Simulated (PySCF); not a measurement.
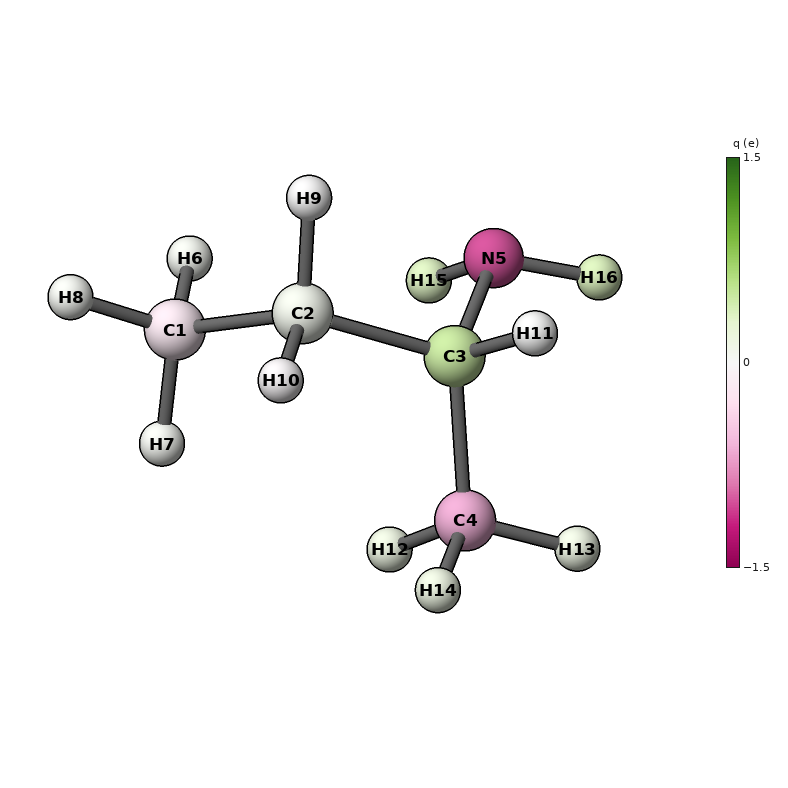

Atoms are coloured by their ESP-fitted charges. Computed geometry: PBE0-D3(BJ)/def2-TZVP optimisation. No frequency run is at hand to confirm it as a minimum. Level of theory: PBE0/pcSseg-2, gas phase (PySCF 2.14.0).

> Which atom carries the highest charge (most positive or least negative)?

C3 (0.47 e).

> And the lowest?

N5 (−1.00 e).

List the ESP-fitted charges.

| atom | value (e) |
| --- | --- |
| C1 | −0.17 |
| C2 | 0.08 |
| C3 | 0.47 |
| C4 | −0.63 |
| N5 | −1.00 |
| H6 | 0.05 |
| H7 | 0.04 |
| H8 | 0.05 |
| H9 | −0.01 |
| H10 | −0.03 |
| H11 | 0.00 |
| H12 | 0.15 |
| H13 | 0.14 |
| H14 | 0.15 |
| H15 | 0.34 |
| H16 | 0.37 |

Timing: the PBE0/pcSseg-2 NMR shielding run behind this (16 atoms in its input) took 57 s of wall time on one thread of Arm Neoverse V1, with a peak memory of 1.3 GiB. The host was shared with other jobs.
